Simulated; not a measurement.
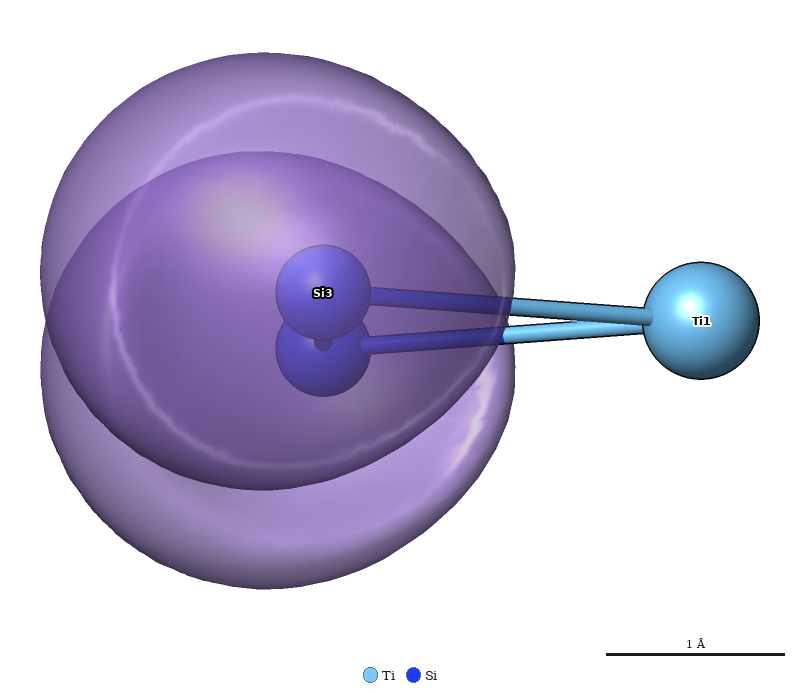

The picture shows: Si2Ti (triplet). Isosurface of the electron localisation function at 0.85 (purple), seen from one side. Core shells and regions of very low density are left out.

Geometry: PBE0-D4/def2-TZVP; ⟨S²⟩ = 2.08, above the pure value of 2.00.

These are results of UKS PBE0-D4/def2-TZVP, not measurements.

Input

```
crystal:
  periodic: [false, false, false]
  atoms:
    - {symbol: Ti, position_ang: [-0.572807, -1.276578, 0.226607]}
    - {symbol: Si, position_ang: [-0.497298, 1.099460, 0.503670]}
    - {symbol: Si, position_ang: [1.070105, 0.177118, -0.730277]}
basis:
  gaussian: {orbitals: def2-TZVP, initial_orbitals: start.molden}
magnetization: {spin_polarized: true, initial_magnetization: 2}
hamiltonian: {xc: pbe0, dispersion: d4}
output: {orbitals: {seedname: orbitals}}
```

Command:

```sh
dft run in.yaml --threads 4 --pin off --events-out ev --progress --plain --max-ram 3916MiB
```

Identify the bonds, lone pairs and shells in this picture.

Answer. The ELF exceeds this value in two lobes on Si, pointing away from the bonds (non-bonding electrons).

Values along some short contacts:
Si–Si (2.20 Å): the ELF peaks at about 0.80 between the atoms; a covalent bond. Ti–Si (2.39 Å): the ELF peaks at about 0.60 in the valence shell of Si, 1.0 Å from its nucleus, and is about 0.40 at the midpoint.

Run time: the PBE0-D4/def2-TZVP single point behind this (3 atoms in its input) needed 5.5 s of wall time on 4 threads of Intel Xeon 6975P-C. The host was shared with other jobs. The program was a development build.
